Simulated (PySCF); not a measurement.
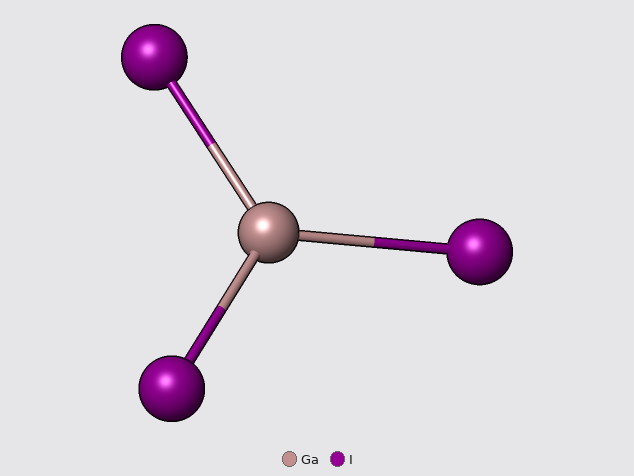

Ball-and-stick drawing of a structure.

The geometry was computed by an optimisation with B3LYP/def2-SVP with core potentials.

Which formula does it have?

GaI3, 4 atoms: 1 gallium and 3 iodine.

Count the bonded pairs by element.

3 Ga–I. Sticks follow a distance rule.

How many sets of symmetry-equivalent atoms are there?

2: 1 Ga, 3 I.

What is the point group of this geometry?

D3h.

The parts below concern this one geometry. Atoms keep their numbers from picture to picture.

Shape

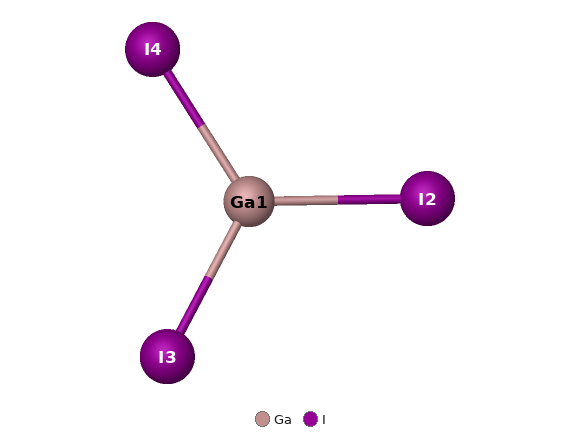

What is the geometry at Ga1?

Ga1 has 3 neighbours (I2 at 2.50, I3 at 2.50, I4 at 2.50 Å); the arrangement is trigonal planar.

Thermal motion

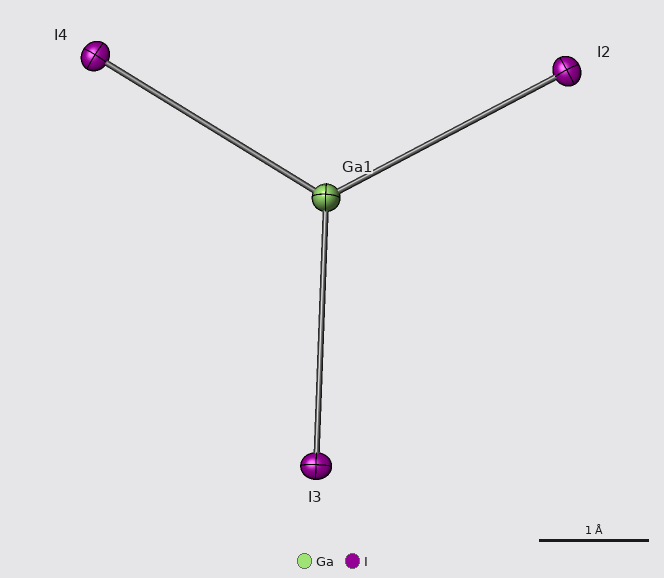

Displacement ellipsoids at the 50 % level, enlarged 2 times, from the internal vibrations of the free molecule (harmonic, no overall translation or rotation; no half-axis is drawn under 0.075 Å). Vibrations computed with RKS-based B3LYP, Ga def2-SVP, I def2-SVP with ECP28; scalar-relativistic core potentials; density fitting (PySCF 2.14.0). Temperature: 100 K.

Which atom has the largest mean-square displacement?

Ga1, with U_eq = 0.0024 Å².

List U_eq and the three principal root-mean-square amplitudes for each kind of atom.

| atom | U_eq (Å²) | rms amplitudes (Å) |
| --- | --- | --- |
| Ga1 | 0.0024 | 0.041, 0.041, 0.061 |
| I2, I3, I4 | 0.0013 | 0.011, 0.040, 0.046 |

Electronic properties

Method: RKS-based B3LYP, Ga def2-SVP, I def2-SVP with ECP28; scalar-relativistic core potentials; density fitting (PySCF 2.14.0).

Computed properties:

- HOMO energy (Kohn–Sham orbital): −7.42 eV
- LUMO energy (Kohn–Sham orbital): −2.95 eV
- HOMO–LUMO gap: 4.47 eV
- mean static polarisability: 112.0 bohr³
- ideal-gas entropy at 298 K (rigid rotor, harmonic): 386.1 J/(mol K)
- harmonic zero-point energy: 5.5 kJ/mol

Charges

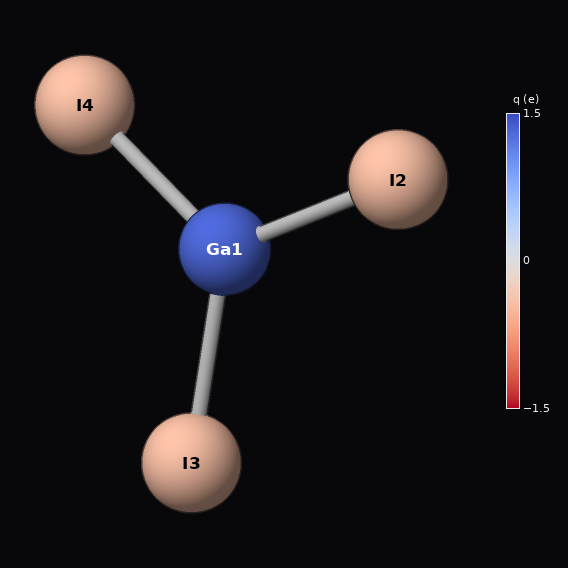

Atoms are coloured by their atomic polar tensor charges. Method: RKS-based B3LYP, Ga def2-SVP, I def2-SVP with ECP28; scalar-relativistic core potentials; density fitting (PySCF 2.14.0).

Give the atomic polar tensor charges atom by atom.

| atom | value (e) |
| --- | --- |
| Ga1 | 1.31 |
| I2 | −0.44 |
| I3 | −0.44 |
| I4 | −0.44 |

The PySCF run behind this (4 atoms in its input) needed 33 s on 4 threads (processor not recorded).
